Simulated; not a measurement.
```xyz
7
charge 0, multiplicity 1
Ge   -0.3704   -0.4483   -0.4529
As    0.6830    1.4595    0.1079
H    -0.5378   -1.5182    0.6302
H    -1.7530   -0.4042   -1.0054
H     0.3742   -1.3517   -1.4475
H    -0.1238    1.5809    1.2694
H     1.6967    0.7713    0.8261
```

Geometry: atoms displaced at random (about 0.05 Å) from a stationary point of GFN2-xTB.

Describe the molecule in this file.

It has 7 atoms: 1 arsenic, 1 germanium and 5 hydrogen (AsGeH5). SMILES: `[GeH3][AsH2]`. Coordination, clear cases only: 1 As trigonal pyramidal.

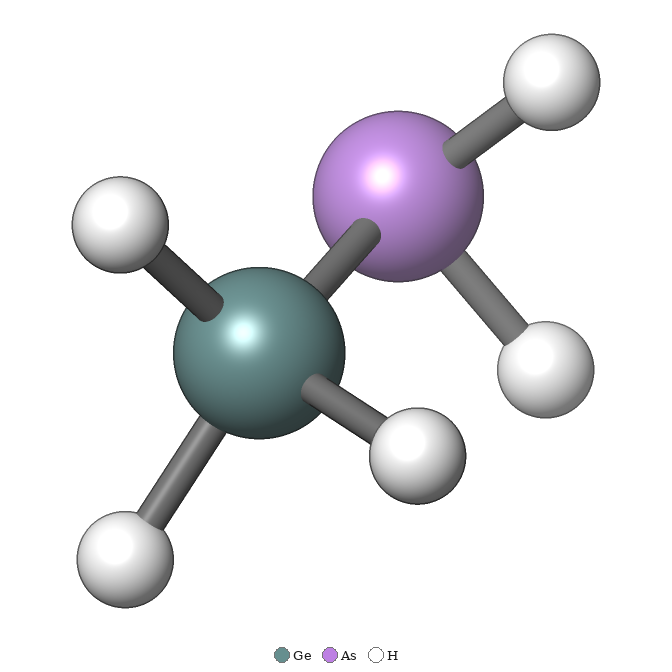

The picture comes from a calculation with the program.

Timing: the r2SCANh-D4/def2-TZVPP run behind this (7 atoms in its input) took 3.1 s on 4 threads (processor not recorded). The program was a development build.
